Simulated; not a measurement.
**Run report: ZrS2, single-point calculation**

ZrS2 (18 atoms in the cell), computed with DFT, PBE, plane waves, PAW, no spin polarisation.

Figures and captions count atoms from 1; the log counts them from 0 in places.

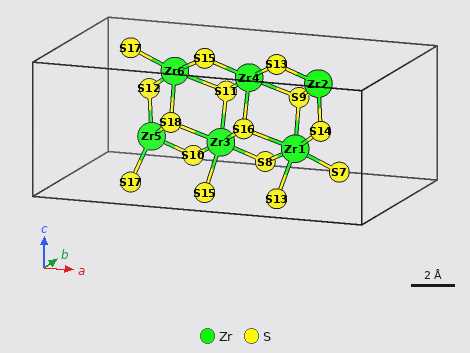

The structure (ball-and-stick view of the cell of the calculation, with the vacuum cut short, seen slightly off an axis; atoms are numbered from 1 in the order of the input). An atom can appear more than once, as a periodic image.

**The input**
```yaml
crystal:
  lattice:
    - [18.2, 0.0, 0.0]
    - [0.0, 12.2, 0.0]
    - [0.0, 0.0, 6.4956126833]
  atoms:
    - { symbol: Zr, position: [0.666809484, 0.5, 0.3333333333] }
    - { symbol: Zr, position: [0.7312019314, 0.5, 0.8333333333] }
    - { symbol: Zr, position: [0.4608830618, 0.5, 0.3333333333] }
    - { symbol: Zr, position: [0.5391169382, 0.5, 0.8333333333] }
    - { symbol: Zr, position: [0.2687980686, 0.5, 0.3333333333] }
    - { symbol: Zr, position: [0.333190516, 0.5, 0.8333333333] }
    - { symbol: S, position: [0.7631864802, 0.6003752339, 0.1404097719] }
    - { symbol: S, position: [0.5539471424, 0.6173004692, 0.1635822985] }
    - { symbol: S, position: [0.6467160676, 0.6213779345, 0.6608304486] }
    - { symbol: S, position: [0.3532839324, 0.6213779345, 0.1608304486] }
    - { symbol: S, position: [0.4460528576, 0.6173004692, 0.6635822985] }
    - { symbol: S, position: [0.2368135198, 0.6003752339, 0.6404097719] }
    - { symbol: S, position: [0.6467160676, 0.3786220655, 0.005836218] }
    - { symbol: S, position: [0.7631864802, 0.3996247661, 0.5262568947] }
    - { symbol: S, position: [0.4460528576, 0.3826995308, 0.0030843682] }
    - { symbol: S, position: [0.5539471424, 0.3826995308, 0.5030843682] }
    - { symbol: S, position: [0.2368135198, 0.3996247661, 0.0262568947] }
    - { symbol: S, position: [0.3532839324, 0.3786220655, 0.505836218] }
kpoints:
  mp_grid: { grid: [1, 1, 5] }
hamiltonian:
  xc: pbe
scf:
  occupations: { method: gaussian, width: 0.15 }
output:
  forces: true
  eigenvalues: true
  stress: true
accuracy: high
```

Run on 4 threads of Intel Xeon (Granite Rapids), 32 GiB of memory available, shared host.

Command:
```bash
dft run input.yaml --threads 4 --pin off --max-ram 11264MiB --backend cpu --events-out ev --progress --plain --runs-dir out
```

**Log**
```
Engine: dft, x86_64-unknown-linux-gnu
Pseudopotentials: kind: paw
Pseudopotential: Zr, paw, valence charge 12, recommended cutoff 420 eV (normal), Zr.paw
Pseudopotential: S, paw, valence charge 6, recommended cutoff 420 eV (normal), S.paw
Functional definition: PBE
  parameter kappa = 0.804
  parameter beta = 0.06672455060314922
  exchange = pbe_x(kappa = kappa, mu = beta*pi^2/3)
  correlation = pbe_c(beta = beta)
Crystal: 18 atoms, lattice volume = 1442.286 Å³
Basis set: ecut = 420 eV, 28145 PW (Γ), exchange–correlation on 288×192×100 points (8 copies of the dense FFT grid, shifted against one another)
Bands: 90, of which v1, the nominal top of the filled ones, is band 72 counted from 1 (71 counted from 0)
Symmetry: 4 space group operations
Space group: P2/c (ITA 13), of the structure as read, at distance tolerance 1.1e-4 Å
k-points: 3 of 5
Non-local potential: Zr, projectors of the file, l = 0: 3, l = 1: 2, l = 2: 2, l = 3: 2
Non-local potential: S, projectors of the file, l = 0: 2, l = 1: 2, l = 2: 2
PAW form: soft (Blöchl's): semilocal exchange-correlation on the pseudo side does not see the compensation charge
PAW one-centre angular grid: Zr, 590 points (default); XC on 64 Gauss nodes
PAW one-centre angular grid: S, 110 points (default); XC on 64 Gauss nodes
Initial density: superposition of atomic densities (neutral atoms: chi_scale 0, normalization atom), corrected by the library's trained network
Initial wavefunctions: pseudopotential atomic-orbital guess
Functional: x = pbe(κ = 0.804, μ = 0.2195149727645171), c = pbe(β = 0.06672455060314922)
SCF iter   1: F=—  HF=-35952.670541 eV  |F-HF|=—  |Δ(HF+E_count)|=         —  Δρ=1.90e-3  dr2=1.86e-1  ethr=1.77e-3  ⟨swp⟩=8.0  Hψ=1253  notcnv=0
preconditioner: auto → Resta (q_TF=auto, 1.858 Å⁻¹)  ε∞=2.9  [insulator: Δε(μ)=1.481 eV  Ē_g=7.031 eV  σ=0.150 eV  W_gap=1.00  n_scr=154 (ndim 8)  ℏωp=9.6 eV  f_vac=0.645  D(μ)=0.00/eV (n_scr^D=0)  ε∞_Penn≈2.9  vacuum switching on, ρ_ref=3.6e-3 e/Å³]
SCF iter   2: F=—  HF=-35952.642310 eV  |F-HF|=—  |Δ(HF+E_count)|=   2.82e-2  Δρ=1.12e-3  dr2=4.23e-2  ethr=1.29e-4  ⟨swp⟩=2.0  Hψ=402  notcnv=0
SCF iter   3: F=—  HF=-35952.639500 eV  |F-HF|=—  |Δ(HF+E_count)|=   2.81e-3  Δρ=5.48e-4  dr2=6.60e-3  ethr=2.94e-5  ⟨swp⟩=2.0  Hψ=343  notcnv=0
automatic band count: iteration 3 solves 83 bands in place of 90: the levels show a gap, and the empty bands left out lie too high to hold charge; the band table lists the bands solved (type scf.n_extra_bands for more)
SCF iter   4: F=—  HF=-35952.642115 eV  |F-HF|=—  |Δ(HF+E_count)|=   2.61e-3  Δρ=2.53e-4  dr2=1.82e-3  ethr=4.58e-6  ⟨swp⟩=2.0  Hψ=344  notcnv=0
SCF iter   5: F=—  HF=-35952.642768 eV  |F-HF|=—  |Δ(HF+E_count)|=   6.53e-4  Δρ=6.95e-5  dr2=1.17e-4  ethr=1.26e-6  ⟨swp⟩=2.0  Hψ=362  notcnv=0
SCF iter   6: F=—  HF=-35952.642779 eV  |F-HF|=—  |Δ(HF+E_count)|=   1.11e-5  Δρ=3.08e-5  dr2=2.86e-5  ethr=8.16e-8  ⟨swp⟩=2.0  Hψ=377  notcnv=0
SCF iter   7: F=—  HF=-35952.642695 eV  |F-HF|=—  |Δ(HF+E_count)|=   8.37e-5  Δρ=1.38e-5  dr2=5.58e-6  ethr=1.99e-8  ⟨swp⟩=2.0  Hψ=357  notcnv=0
SCF iter   8: F=—  HF=-35952.642695 eV  |F-HF|=—  |Δ(HF+E_count)|=   3.84e-7  Δρ=4.11e-6  dr2=2.50e-7  ethr=3.87e-9  ⟨swp⟩=2.0  Hψ=361  notcnv=0
iter 9 met the thresholds in force, and the SCF goes on for the forces or the stress (scf.convergence.dr2_threshold)
SCF iter   9: F=-35952.642695 eV  HF=-35952.642695 eV  |F-HF|=2.18e-8  |Δ(HF+E_count)|=   1.06e-7  Δρ=1.59e-6  dr2=5.51e-8  ethr=6.94e-11  ⟨swp⟩=12.7  Hψ=1046  notcnv=0
SCF iter  10: F=—  HF=-35952.642695 eV  |F-HF|=—  |Δ(HF+E_count)|=   8.13e-9  Δρ=6.96e-7  dr2=1.76e-8  ethr=3.83e-11  ⟨swp⟩=2.0  Hψ=349  notcnv=0
SCF iter  11: F=—  HF=-35952.642695 eV  |F-HF|=—  |Δ(HF+E_count)|=   1.32e-9  Δρ=1.86e-7  dr2=4.83e-10  ethr=1.22e-11  ⟨swp⟩=2.0  Hψ=343  notcnv=0
SCF iter  12: F=—  HF=-35952.642695 eV  |F-HF|=—  |Δ(HF+E_count)|=  7.06e-10  Δρ=7.67e-8  dr2=2.79e-10  ethr=1.00e-12  ⟨swp⟩=5.0  Hψ=899  notcnv=0
SCF iter  13: F=-35952.642695 eV  HF=-35952.642695 eV  |F-HF|=6.55e-11  |Δ(HF+E_count)|=  8.00e-11  Δρ=3.77e-8  dr2=7.28e-11  ethr=1.00e-12  ⟨swp⟩=4.0  Hψ=801  notcnv=0
SCF 1 converged in 13 iterations: F = -35952.642695 eV  dr2 = 7.28e-11
  greatest PAW one-centre occupation: 0.996 electrons in one spin orbital (limit 2), on the Zr atom at site 4 (counted from 0), in its partial waves of l = 0
```

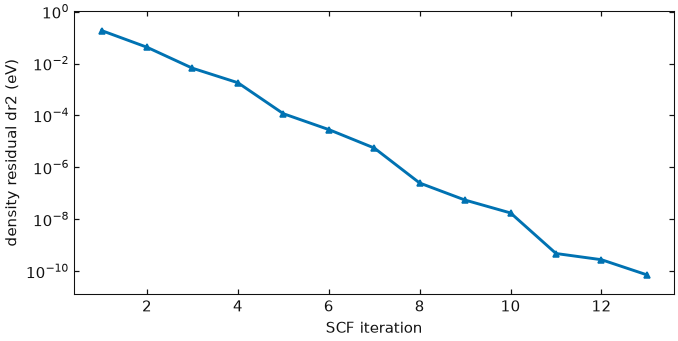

Convergence of the self-consistent field: density residual dr2 against the SCF iteration. The residual falls at every step.

```
SCF converged after 13 iterations
Free energy (F): -35952.642695 eV
Harris-Foulkes:  -35952.642695 eV  (|F-HF|=6.55e-11)
Internal energy: -35952.642695 eV  (E = F + TS)
E sigma→0 (E₀):  -35952.642695 eV
Fermi energy:    -1.765984 eV
--- Per-component energies (eV) ---
  E_band       = -2315.121355
  E_kinetic    = 3271.918366
  E_local      = -38071.433890  (includes V_loc(G=0)·N_el)
  E_nonlocal   = 811.120315
  E_hartree    = 17201.370790
  E_xc         = -2134.997954
  E_vxc        = -2192.951376  (∫ρ·V_xc dr)
  E_paw        = -24923.997245  (= ΣΔE_a)
  E_vpaw       = -536.515852  (= ΣTr[D̂ρ^β])
  E_aug_tail   = 0.000159  (compensation charges beyond the density's cutoff)
  E_ewald      = 7893.376764
  E_smearing   = -0.000000  (= −TS)
  E_closure    = 0.000000  (closes the sum)
  Σ components = -35952.642695   (vs F -35952.642695, Δ=0.00e0)
--- Forces (eV/Å), atoms counted from 1 ---
  atom   1  Zr    -0.01544338     0.00000000    -0.00000000
  atom   2  Zr     0.00067181     0.00000000     0.00000000
  atom   3  Zr    -0.01431196     0.00000000    -0.00000000
  atom   4  Zr     0.01431196     0.00000000     0.00000000
  atom   5  Zr    -0.00067181    -0.00000000    -0.00000000
  atom   6  Zr     0.01544338    -0.00000000     0.00000000
  atom   7  S      0.00361000     0.00305266     0.00057215
  atom   8  S      0.00780480     0.00072607     0.00216185
  atom   9  S     -0.00332228     0.00058155     0.00419777
  atom  10  S      0.00332228     0.00058155     0.00419777
  atom  11  S     -0.00780480     0.00072607     0.00216185
  atom  12  S     -0.00361000     0.00305266     0.00057215
  atom  13  S     -0.00332228    -0.00058155    -0.00419777
  atom  14  S      0.00361000    -0.00305266    -0.00057215
  atom  15  S     -0.00780480    -0.00072607    -0.00216185
  atom  16  S      0.00780480    -0.00072607    -0.00216185
  atom  17  S     -0.00361000    -0.00305266    -0.00057215
  atom  18  S      0.00332228    -0.00058155    -0.00419777
  max |Σ_I F_I| component: 2.60e-18 eV/Å
--- Stress (GPa, compression-positive) ---
       -0.000916       0.000000       0.000000
        0.000000       0.003425       0.004442
        0.000000       0.004442       0.018160
  P = ⅓ Tr σ = 0.0069 GPa (0.069 kbar)
--- Band table (eV) ---
  k-point 0: bands = ["-51.3517", "-51.3370", "-51.2911", "-51.2909", "-50.9039", "-50.9039", "-29.4775", "-29.4222", "-29.4209", "-29.4000", "-29.3666", "-29.3650", "-29.3557", "-29.3342", "-29.3272", "-29.2846", "-29.2737", "-29.2645", "-29.0938", "-29.0926", "-29.0169", "-29.0169", "-28.8869", "-28.8868", "-14.6309", "-14.2393", "-13.8336", "-13.8309", "-13.8165", "-13.7536", "-13.6804", "-13.5947", "-13.4974", "-13.4523", "-13.0028", "-13.0020", "-6.3395", "-5.8892", "-5.8119", "-5.7483", "-5.6525", "-5.4698", "-5.4408", "-5.4219", "-5.3862", "-5.1713", "-5.1378", "-4.8356", "-4.8223", "-4.7970", "-4.6728", "-4.6134", "-4.5132", "-4.4991", "-4.4898", "-4.4459", "-4.2920", "-4.2662", "-4.1679", "-4.0162", "-3.9936", "-3.8976", "-3.8108", "-3.5909", "-3.4732", "-3.4418", "-3.2419", "-3.2121", "-3.0734", "-3.0575", "-2.5365", "-2.4452", "-0.9890", "-0.6071", "-0.5472", "-0.4529", "-0.2835", "-0.2497", "-0.2193", "-0.0868", "0.1569", "0.2746", "0.6935"]
  k-point 1: bands = ["-51.3502", "-51.3384", "-51.2910", "-51.2908", "-50.9040", "-50.9040", "-29.4724", "-29.4336", "-29.4146", "-29.3957", "-29.3609", "-29.3578", "-29.3566", "-29.3263", "-29.3138", "-29.2911", "-29.2781", "-29.2722", "-29.0908", "-29.0898", "-29.0210", "-29.0209", "-28.8963", "-28.8963", "-14.5465", "-14.1941", "-13.8897", "-13.8765", "-13.7844", "-13.7614", "-13.6800", "-13.6602", "-13.4586", "-13.4133", "-13.0511", "-13.0483", "-6.1396", "-6.1030", "-5.9131", "-5.7953", "-5.5888", "-5.5160", "-5.4856", "-5.3616", "-5.1771", "-5.1235", "-5.0354", "-5.0312", "-4.7667", "-4.7178", "-4.6806", "-4.5898", "-4.5383", "-4.5010", "-4.4200", "-4.4008", "-4.3585", "-4.3414", "-4.1327", "-4.1077", "-3.8544", "-3.8175", "-3.6890", "-3.6081", "-3.5284", "-3.3636", "-3.3430", "-3.2961", "-3.1070", "-3.0587", "-2.6746", "-2.6191", "-0.9418", "-0.7853", "-0.6715", "-0.5279", "-0.4251", "-0.2422", "-0.0686", "-0.0435", "0.3140", "0.5088", "0.6931"]
  k-point 2: bands = ["-51.3466", "-51.3420", "-51.2908", "-51.2907", "-50.9042", "-50.9042", "-29.4653", "-29.4519", "-29.3846", "-29.3796", "-29.3705", "-29.3543", "-29.3496", "-29.3242", "-29.3030", "-29.2916", "-29.2867", "-29.2796", "-29.0831", "-29.0825", "-29.0308", "-29.0306", "-28.9118", "-28.9118", "-14.3227", "-14.0914", "-14.0468", "-13.9757", "-13.7847", "-13.7815", "-13.7232", "-13.6677", "-13.3770", "-13.3588", "-13.1428", "-13.1389", "-6.2772", "-6.1770", "-5.7117", "-5.6295", "-5.6224", "-5.5651", "-5.4348", "-5.3191", "-5.1731", "-5.0875", "-4.9960", "-4.9543", "-4.7517", "-4.6496", "-4.6286", "-4.5822", "-4.5705", "-4.5620", "-4.4657", "-4.4474", "-4.3814", "-4.2221", "-4.1706", "-3.9853", "-3.8240", "-3.8124", "-3.7882", "-3.6618", "-3.5587", "-3.5120", "-3.3214", "-3.2803", "-3.2157", "-2.9860", "-2.8115", "-2.7816", "-1.0757", "-0.8595", "-0.6513", "-0.4909", "-0.3879", "-0.2008", "-0.1240", "0.0940", "0.2825", "0.5097", "0.7168"]
```

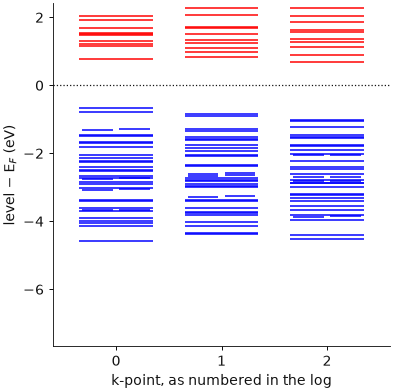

Kohn–Sham levels near the Fermi level (dotted) at the few k-points that the log prints; levels within 0.02 eV of each other stand side by side. Among these points the highest filled and lowest empty levels are 1.37 eV apart, which is the gap on the mesh.

**Summary**

```tsv
quantity	value
outcome	converged
electrons treated	144
free energy	−35952.6427 eV
Fermi energy	−1.766 eV
gap on the k-point mesh	1.37 eV
largest force (length of the vector)	0.015 eV/Å
wall time	8.3 s (CPU time 31 s)
peak memory	2.8 GiB
```

**Notes**

Settings chosen away from the usual ones: accuracy set to high; scf.occupations.width set to 0.15 (from 0.05); basis.ecutwfc removed.
